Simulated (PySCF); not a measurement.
# C3H7NSSi: geometry relaxation

- system: C3H7NSSi
- method: PBE0-D3(BJ)/def2-SVP geometry optimisation, gas phase (PySCF 2.14.0)

It belongs to a series of runs on one base structure; here: constitutional isomer.

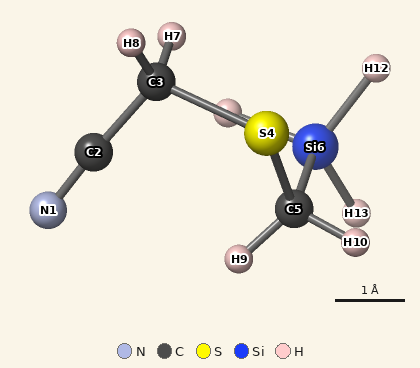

Figure 1. The starting structure (ball-and-stick view, seen at a tilt; atoms are numbered from 1 in the order of the input). Bond lengths as drawn: C–C 1.43 Å, C–H 1.06 to 1.12 Å, C–N 1.12 Å, C–S 1.79 to 1.86 Å, C–Si 1.91 Å and H–Si 1.44 to 1.47 Å.

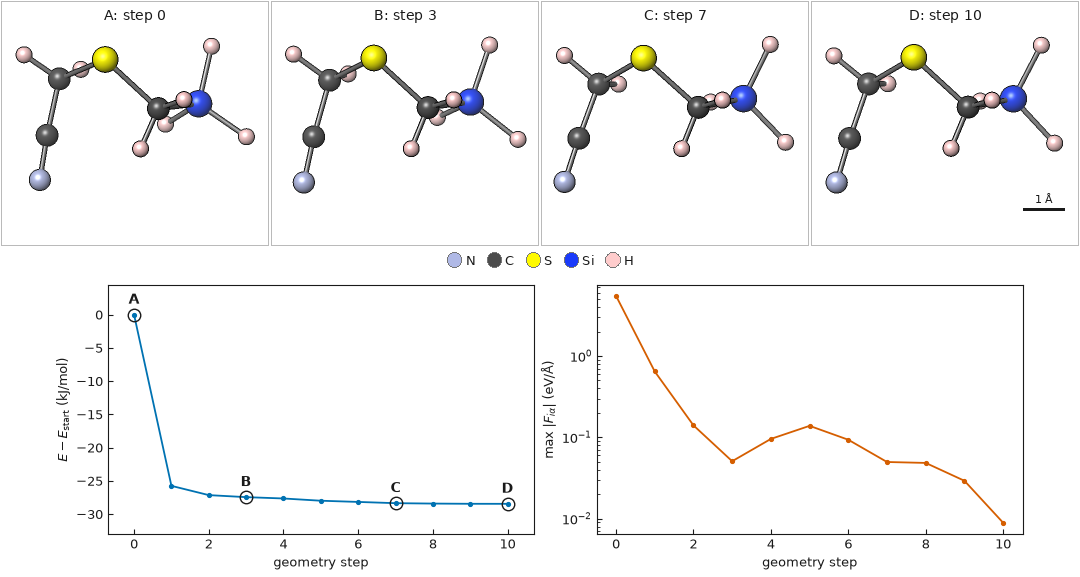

Figure 2. Frames of the relaxation (ball-and-stick view, seen at a tilt) above the curves, on which the letters mark them (steps are counted from 0).

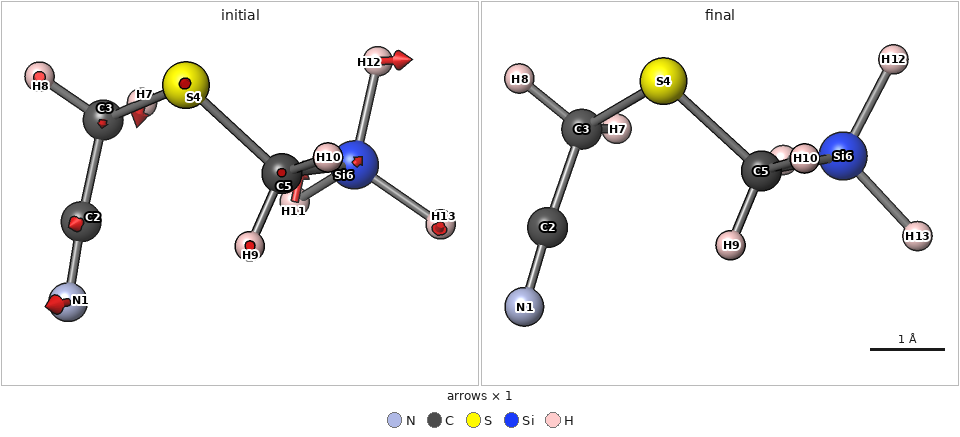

Figure 3. Before (left) and after (right) the relaxation, at one scale (ball-and-stick view, seen at a tilt). The red arrows give the displacements, at true length. The largest moves after the best rigid fit, 0.59 Å, are those of H11 and H12. Largest moves by element: H 0.59 Å, N 0.49 Å, C 0.29 Å, Si 0.17 Å, S 0.16 Å. Among the contacts that change: Si6–H13 1.444 → 1.495 Å, C3–H8 1.057 → 1.101 Å, C3–S4 1.858 → 1.818 Å, N1–C2 1.118 → 1.158 Å. Among the angles that change: S4–C3–H7 107.3° → 111.4°, C5–Si6–H13 106.4° → 110.3°, H9–C5–H10 109.7° → 106.2°. Over 10 geometry steps the energy falls by 28.4 kJ/mol. The largest force component goes from 5.5 to 0.0089 eV/Å. (Atoms are counted from 1 in the order of the input.)

The input and output of the run follow.

**Input**
```
{"job": {"xc": "PBE0", "basis": "def2-SVP", "d3": "d3bj", "grid": 1, "shake": 0.01, "kind": "geom"}, "charge": 0, "multiplicity": 1}
N     -2.047710     2.014150     0.000830
C     -1.906180     0.939800     0.277470
C     -1.659290    -0.432520     0.574340
S     -0.779070    -1.243430    -0.846520
C      0.588770    -0.129110    -1.144790
Si     1.816060    -0.013060     0.320480
H     -0.997550    -0.522150     1.468970
H     -2.558480    -0.967910     0.723510
H      0.180030     0.853150    -1.395060
H      1.071960    -0.547780    -2.004020
H      1.205270     0.748820     1.420880
H      2.103650    -1.381390     0.776180
H      2.988350     0.664540    -0.182610
```

The first line tells a small driver script what to run in PySCF; the rest is the geometry in Å.

Launched with:
```bash
OMP_NUM_THREADS=1 python <driver script> task.json out
```

**What the program printed**
```
step   0  E = -860.12251261  max force = 0.106755
step   1  E = -860.13231438  max force = 0.012546
step   2  E = -860.13284499  max force = 0.002728
step   3  E = -860.13296093  max force = 0.000988
step   4  E = -860.13303779  max force = 0.001856
step   5  E = -860.13316626  max force = 0.002689
step   6  E = -860.13323524  max force = 0.001815
step   7  E = -860.13330685  max force = 0.000966
step   8  E = -860.13332946  max force = 0.000942
step   9  E = -860.13334222  max force = 0.000569
step  10  E = -860.13334419  max force = 0.000172
optimisation converged
```

**Trajectory as extended XYZ (Å, eV, eV/Å), 11 frames, from step=0 to step=10**
```
13
Properties=species:S:1:pos:R:3:forces:R:3 step=0 energy=-23405.12571
N    -2.0477    2.0141    0.0008   -0.7088   5.4896  -1.3702
C    -1.9062    0.9398    0.2775    0.4159  -4.4961   1.2464
C    -1.6593   -0.4325    0.5743    2.5762  -0.1605  -0.1805
S    -0.7791   -1.2434   -0.8465   -0.9039  -0.5242   0.2389
C     0.5888   -0.1291   -1.1448   -0.2046   0.4238   1.5121
Si    1.8161   -0.0131    0.3205   -0.9210  -0.3007  -0.6413
H    -0.9976   -0.5222    1.4690   -0.5418   0.0774  -0.2167
H    -2.5585   -0.9679    0.7235   -1.3010  -0.8885   0.2462
H     0.1800    0.8531   -1.3951    0.0826   0.3518  -0.2707
H     1.0720   -0.5478   -2.0040    0.5444  -0.3021  -0.9012
H     1.2053    0.7488    1.4209   -0.1407   0.2266   0.3255
H     2.1037   -1.3814    0.7762    0.2000  -0.3529   0.1549
H     2.9884    0.6645   -0.1826    0.9027   0.4560  -0.1435
13
Properties=species:S:1:pos:R:3:forces:R:3 step=1 energy=-23405.39244
N    -2.0741    2.1457   -0.1253    0.0106  -0.4509   0.1026
C    -1.9451    1.0287    0.1657    0.0131   0.5307  -0.2266
C    -1.6814   -0.3536    0.5161   -0.6451  -0.4204   0.2142
S    -0.8230   -1.2980   -0.7758    0.1414   0.2422   0.0417
C     0.5944   -0.1984   -1.0741    0.1759  -0.1908  -0.2898
Si    1.8563   -0.0823    0.3337   -0.0248  -0.0010   0.0659
H    -1.1584   -0.3774    1.4832    0.1388  -0.0373   0.0229
H    -2.6445   -0.8947    0.6651    0.3342   0.2544  -0.0421
H     0.2285    0.7979   -1.3747    0.0154   0.0031  -0.0263
H     1.0943   -0.6321   -1.9634   -0.0946   0.0924   0.1530
H     1.2541    0.6583    1.4842    0.0124  -0.0302   0.0154
H     2.2442   -1.4527    0.7805   -0.0112  -0.0025  -0.0104
H     3.0798    0.6511   -0.1194   -0.0662   0.0104  -0.0204
13
Properties=species:S:1:pos:R:3:forces:R:3 step=2 energy=-23405.40687
N    -2.1284    2.1332   -0.1484   -0.0163  -0.0993   0.0074
C    -1.9731    1.0274    0.1599    0.0484   0.1403  -0.0351
C    -1.6858   -0.3478    0.5298   -0.1027  -0.0792   0.1177
S    -0.8184   -1.2718   -0.7744    0.0058  -0.0002  -0.0481
C     0.6092   -0.1918   -1.0840    0.0023   0.0105  -0.0055
Si    1.8570   -0.0937    0.3360    0.0031  -0.0060   0.0196
H    -1.1317   -0.3604    1.4829    0.0175   0.0183  -0.0351
H    -2.6314   -0.8914    0.6980    0.0810   0.0249  -0.0338
H     0.2550    0.8087   -1.3854    0.0165   0.0121  -0.0176
H     1.1042   -0.6263   -1.9687   -0.0412  -0.0237   0.0303
H     1.2553    0.6351    1.4937   -0.0036  -0.0221   0.0075
H     2.2355   -1.4709    0.7691   -0.0003   0.0003  -0.0093
H     3.0777    0.6425   -0.1126   -0.0105   0.0240   0.0020
13
Properties=species:S:1:pos:R:3:forces:R:3 step=3 energy=-23405.41003
N    -2.1469    2.1241   -0.1805   -0.0234   0.0508  -0.0290
C    -1.9728    1.0281    0.1475    0.0297  -0.0508   0.0483
C    -1.6717   -0.3404    0.5369    0.0384   0.0348   0.0067
S    -0.8204   -1.2665   -0.7775   -0.0240  -0.0213  -0.0201
C     0.6059   -0.1877   -1.0859   -0.0114   0.0439   0.0403
Si    1.8475   -0.1028    0.3408    0.0182  -0.0095  -0.0196
H    -1.0923   -0.3361    1.4746   -0.0138   0.0145  -0.0194
H    -2.6054   -0.8882    0.7261   -0.0471  -0.0340   0.0124
H     0.2543    0.8154   -1.3828    0.0149  -0.0001  -0.0155
H     1.0965   -0.6206   -1.9714    0.0152  -0.0365  -0.0158
H     1.2363    0.5978    1.5106   -0.0050  -0.0133   0.0056
H     2.2338   -1.4849    0.7502    0.0084   0.0010  -0.0080
H     3.0605    0.6543   -0.0927   -0.0001   0.0206   0.0140
13
Properties=species:S:1:pos:R:3:forces:R:3 step=4 energy=-23405.41212
N    -2.1932    2.1157   -0.2121   -0.0188   0.0779  -0.0269
C    -1.9940    1.0301    0.1351    0.0137  -0.0955   0.0501
C    -1.6705   -0.3289    0.5419    0.0747   0.0655  -0.0746
S    -0.8210   -1.2588   -0.7740   -0.0279  -0.0089   0.0217
C     0.6092   -0.1840   -1.0826   -0.0158   0.0432   0.0510
Si    1.8552   -0.1149    0.3419    0.0052  -0.0114  -0.0258
H    -1.0776   -0.3021    1.4696   -0.0082  -0.0014   0.0063
H    -2.5937   -0.8868    0.7486   -0.0591  -0.0413   0.0224
H     0.2620    0.8220   -1.3753    0.0131  -0.0063  -0.0140
H     1.0950   -0.6172   -1.9705    0.0166  -0.0289  -0.0197
H     1.2403    0.5534    1.5283   -0.0063  -0.0074   0.0071
H     2.2545   -1.5015    0.7218    0.0144   0.0016  -0.0097
H     3.0588    0.6657   -0.0768   -0.0015   0.0127   0.0122
13
Properties=species:S:1:pos:R:3:forces:R:3 step=5 energy=-23405.41562
N    -2.3130    2.0903   -0.2946    0.0059   0.0521   0.0053
C    -2.0524    1.0332    0.0977   -0.0256  -0.0830   0.0146
C    -1.6707   -0.2969    0.5491    0.0609   0.0573  -0.1383
S    -0.8189   -1.2440   -0.7548   -0.0082   0.0087   0.0706
C     0.6168   -0.1752   -1.0665   -0.0079   0.0083   0.0182
Si    1.8805   -0.1452    0.3437   -0.0216  -0.0072  -0.0035
H    -1.0540   -0.2132    1.4566   -0.0012  -0.0178   0.0334
H    -2.5685   -0.8800    0.7987   -0.0288  -0.0141   0.0274
H     0.2760    0.8363   -1.3474    0.0079  -0.0069  -0.0105
H     1.0899   -0.6063   -1.9633    0.0042   0.0025  -0.0104
H     1.2604    0.4303    1.5755   -0.0047  -0.0019   0.0055
H     2.3269   -1.5379    0.6380    0.0200   0.0029  -0.0135
H     3.0521    0.7012   -0.0366   -0.0009  -0.0009   0.0013
13
Properties=species:S:1:pos:R:3:forces:R:3 step=6 energy=-23405.41749
N    -2.3744    2.0754   -0.3401    0.0217   0.0180   0.0244
C    -2.0852    1.0335    0.0733   -0.0402  -0.0392  -0.0205
C    -1.6737   -0.2784    0.5500    0.0285   0.0250  -0.0933
S    -0.8145   -1.2417   -0.7354    0.0019   0.0112   0.0650
C     0.6198   -0.1718   -1.0537    0.0012  -0.0098  -0.0129
Si    1.8973   -0.1613    0.3437   -0.0261  -0.0001   0.0141
H    -1.0510   -0.1627    1.4500    0.0038  -0.0157   0.0306
H    -2.5589   -0.8720    0.8237   -0.0019   0.0051   0.0129
H     0.2779    0.8412   -1.3267    0.0046  -0.0029  -0.0041
H     1.0848   -0.5979   -1.9579   -0.0066   0.0144  -0.0004
H     1.2763    0.3493    1.6038   -0.0041  -0.0037   0.0016
H     2.3843   -1.5516    0.5783    0.0164   0.0024  -0.0132
H     3.0423    0.7306   -0.0130    0.0008  -0.0046  -0.0041
13
Properties=species:S:1:pos:R:3:forces:R:3 step=7 energy=-23405.41944
N    -2.4278    2.0601   -0.3955    0.0305  -0.0211   0.0329
C    -2.1176    1.0328    0.0396   -0.0414   0.0183  -0.0497
C    -1.6795   -0.2569    0.5499   -0.0119  -0.0151   0.0199
S    -0.8063   -1.2473   -0.7005    0.0102   0.0019   0.0229
C     0.6195   -0.1704   -1.0350    0.0132  -0.0199  -0.0468
Si    1.9178   -0.1796    0.3419   -0.0147   0.0107   0.0264
H    -1.0568   -0.1040    1.4453    0.0040  -0.0040   0.0085
H    -2.5535   -0.8561    0.8511    0.0233   0.0203  -0.0140
H     0.2694    0.8431   -1.2945    0.0000   0.0047   0.0068
H     1.0722   -0.5838   -1.9517   -0.0169   0.0156   0.0095
H     1.2976    0.2318    1.6386   -0.0043  -0.0064  -0.0047
H     2.4721   -1.5567    0.4871    0.0050  -0.0001  -0.0061
H     3.0181    0.7795    0.0195    0.0031  -0.0049  -0.0055
13
Properties=species:S:1:pos:R:3:forces:R:3 step=8 energy=-23405.42006
N    -2.4108    2.0639   -0.3975    0.0181  -0.0189   0.0185
C    -2.1117    1.0327    0.0357   -0.0207   0.0210  -0.0312
C    -1.6805   -0.2575    0.5505   -0.0176  -0.0156   0.0484
S    -0.8035   -1.2546   -0.6905    0.0077  -0.0037   0.0012
C     0.6163   -0.1724   -1.0335    0.0142  -0.0069  -0.0351
Si    1.9178   -0.1789    0.3401   -0.0021   0.0068   0.0123
H    -1.0629   -0.1045    1.4500    0.0001   0.0024  -0.0056
H    -2.5579   -0.8524    0.8494    0.0166   0.0114  -0.0167
H     0.2601    0.8400   -1.2887   -0.0017   0.0055   0.0069
H     1.0660   -0.5804   -1.9538   -0.0132   0.0051   0.0065
H     1.2945    0.2117    1.6417   -0.0022  -0.0048  -0.0037
H     2.4907   -1.5500    0.4689   -0.0002  -0.0010  -0.0007
H     3.0069    0.7951    0.0236    0.0011  -0.0013  -0.0008
13
Properties=species:S:1:pos:R:3:forces:R:3 step=9 energy=-23405.42040
N    -2.3807    2.0701   -0.3884    0.0013  -0.0018  -0.0015
C    -2.0989    1.0319    0.0391    0.0002   0.0046   0.0007
C    -1.6811   -0.2631    0.5529   -0.0078  -0.0018   0.0292
S    -0.8013   -1.2611   -0.6857    0.0030  -0.0067  -0.0080
C     0.6128   -0.1738   -1.0362    0.0079   0.0094  -0.0075
Si    1.9149   -0.1741    0.3372    0.0049  -0.0013  -0.0051
H    -1.0701   -0.1168    1.4581   -0.0003   0.0029  -0.0073
H    -2.5645   -0.8531    0.8415    0.0007  -0.0020  -0.0079
H     0.2511    0.8376   -1.2880   -0.0015   0.0014   0.0034
H     1.0599   -0.5785   -1.9586   -0.0046  -0.0044  -0.0006
H     1.2875    0.2118    1.6378   -0.0006  -0.0014   0.0002
H     2.4952   -1.5424    0.4651   -0.0022  -0.0008   0.0016
H     3.0003    0.8042    0.0212   -0.0009   0.0020   0.0028
13
Properties=species:S:1:pos:R:3:forces:R:3 step=10 energy=-23405.42046
N    -2.3786    2.0690   -0.3895   -0.0020   0.0035  -0.0050
C    -2.0987    1.0308    0.0394    0.0031  -0.0027   0.0089
C    -1.6816   -0.2636    0.5555   -0.0001   0.0033   0.0066
S    -0.7999   -1.2618   -0.6824    0.0000  -0.0045  -0.0041
C     0.6120   -0.1724   -1.0364    0.0030   0.0087   0.0003
Si    1.9164   -0.1742    0.3350    0.0033  -0.0021  -0.0051
H    -1.0715   -0.1159    1.4610    0.0004   0.0000  -0.0028
H    -2.5650   -0.8541    0.8421   -0.0030  -0.0037  -0.0015
H     0.2483    0.8391   -1.2852   -0.0012  -0.0003   0.0015
H     1.0560   -0.5757   -1.9606   -0.0011  -0.0029  -0.0024
H     1.2884    0.2035    1.6377   -0.0005   0.0000   0.0008
H     2.5010   -1.5412    0.4566   -0.0015  -0.0008   0.0008
H     2.9983    0.8091    0.0229   -0.0003   0.0017   0.0020
```

**Key numbers**

| quantity | value |
| --- | --- |
| outcome | converged |
| total energy | −860.133344 hartree |
| dipole moment | 2.63 D |
| point group | C1 |
| hardware | 1 CPU thread, shared host |
| wall time | 1.7 min |
| peak memory | 0.5 GiB |

Hardware: one thread of Arm Neoverse V1. The machine was shared with other jobs.
